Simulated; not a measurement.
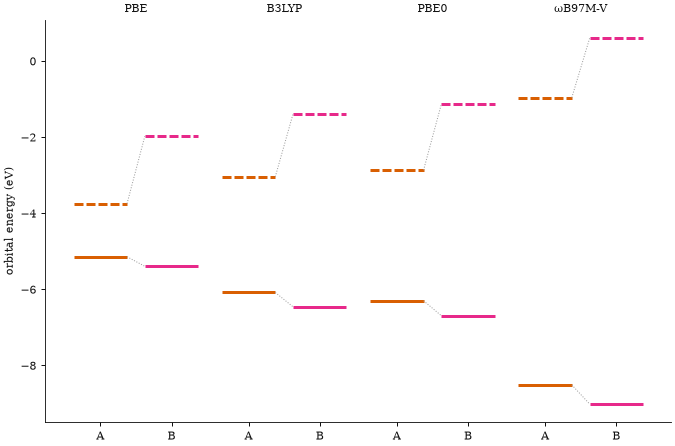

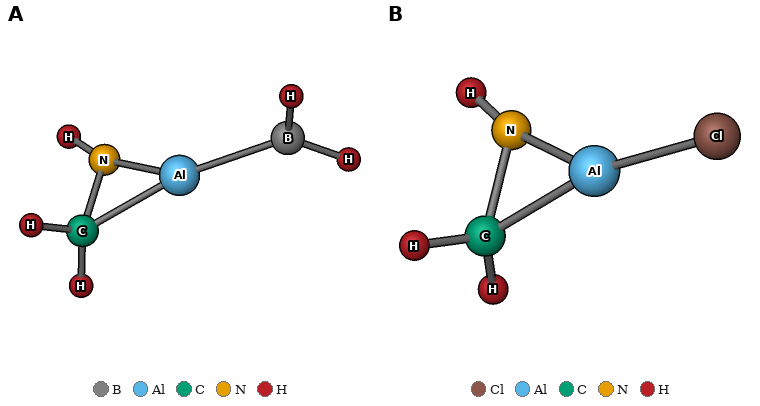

One change: A, CH₅AlBN (SMILES [BH2][Al]1[CH2][NH]1), becomes B, CH₃AlClN (SMILES [Cl][Al]1[CH2][NH]1). BH₂ on Al is replaced by Cl. HOMO (solid) and LUMO (dashed) computed in def2-TZVPP at PBE0-D4/def2-TZVP geometries, both minima by their frequencies, gas phase. Empty levels above zero depend strongly on the basis.

Question: What does the change do to HOMO and LUMO?

Answer: PBE: the HOMO falls by 0.25 eV, the LUMO rises by 1.77 eV, and the separation goes from 1.40 to 3.42 eV. B3LYP: the HOMO falls by 0.38 eV, the LUMO rises by 1.65 eV, and the separation goes from 3.04 to 5.07 eV. PBE0: the HOMO falls by 0.39 eV, the LUMO rises by 1.74 eV, and the separation goes from 3.43 to 5.56 eV. ωB97M-V: the HOMO falls by 0.50 eV, the LUMO rises by 1.56 eV, and the separation goes from 7.55 to 9.61 eV.

Question: Do the functionals agree on the effect?

Answer: They agree on the direction for both levels; the HOMO shift lies between −0.50 and −0.25 eV and the LUMO shift between 1.56 and 1.77 eV, while the separations themselves differ by up to 6.2 eV between functionals.
